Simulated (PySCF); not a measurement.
**C2H7BClNO (SMILES CNB(Cl)OC): density, localisation and related maps**

```xyz
13

C    -1.5988   -0.6581    0.1452
N    -1.1281    0.7096    0.0593
B     0.1094    1.1311   -0.4422
Cl    0.3968    2.9060   -0.5639
O     1.0907    0.2773   -0.8568
C     1.8576   -0.5049    0.0285
H    -2.5898   -0.7724   -0.3266
H    -1.6811   -1.0127    1.1889
H    -0.9012   -1.3199   -0.3860
H    -1.7890    1.4167    0.3616
H     1.2316   -1.0450    0.7622
H     2.4225   -1.2466   -0.5559
H     2.5795    0.1190    0.5856
```

Geometry: B3LYP-D3(BJ)/def2-SVP.

The calculation used PySCF, BHandHLYP/pcSseg-1, SCF density, gas phase, non-relativistic.

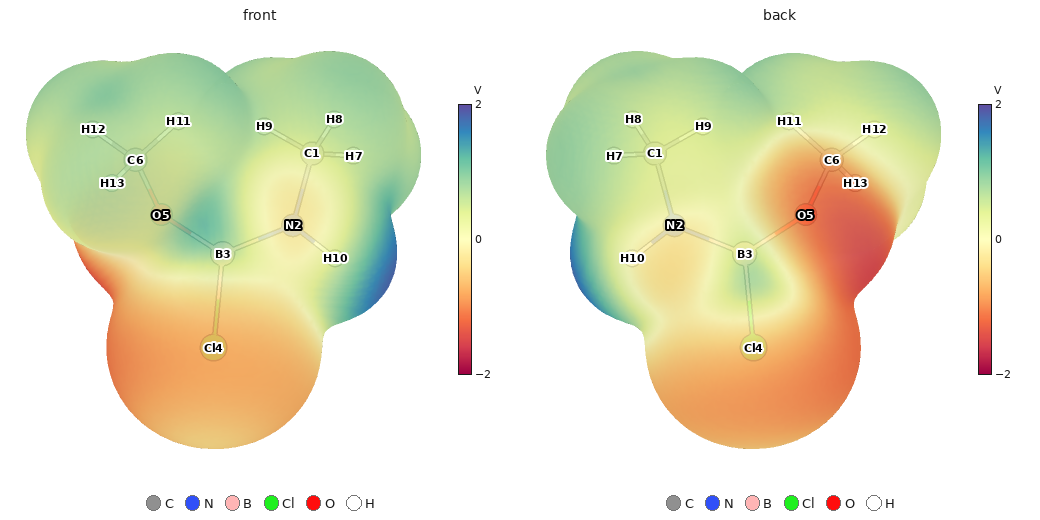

Figure 1. The molecular electrostatic potential painted on the density surface at 0.002 e/bohr³, seen from the front and from behind; the colour scale runs from red (negative) to blue (positive).

**Describe the electrostatic potential map.**

The most negative region (about −1.5 V) lies over O5, the most positive (about +1.7 V) over H10. O5 is a likely acceptor of a hydrogen bond.

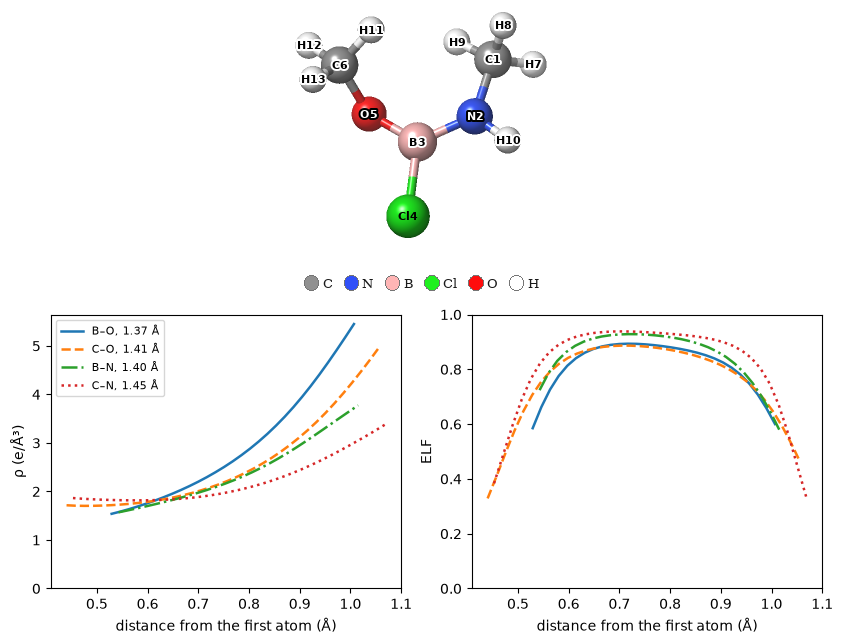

Figure 2. Total electron density and electron localisation function along straight lines between neighbouring atoms. The curves leave out the atomic cores. The structure is drawn too.

**What can be read from the curves?**

B–O (1.37 Å): ρ is about 2.1 e/Å³ halfway; the ELF peaks at about 0.90 between the atoms: a polar covalent bond.
C–O (1.41 Å): ρ at the midpoint is about 2 e/Å³, with its minimum of 1.7 e/Å³ about 0.5 Å from C; the ELF peaks at about 0.90 between the atoms, as expected for a polar covalent bond.
B–N (1.40 Å): ρ at the midpoint is about 2 e/Å³; the ELF peaks at about 0.95 between the atoms; a short, strongly polar bond.
C–N (1.45 Å): ρ at the midpoint is about 1.9 e/Å³; the ELF peaks at about 0.95 between the atoms; a shared electron pair.

Run time: the BHandHLYP/pcSseg-1 NMR shielding run behind this (13 atoms in its input) needed 21 s (wall time) on one thread of Intel Xeon Platinum 8488C, with a peak memory of 0.72 GiB. The host was shared with other jobs, which can slow a run.
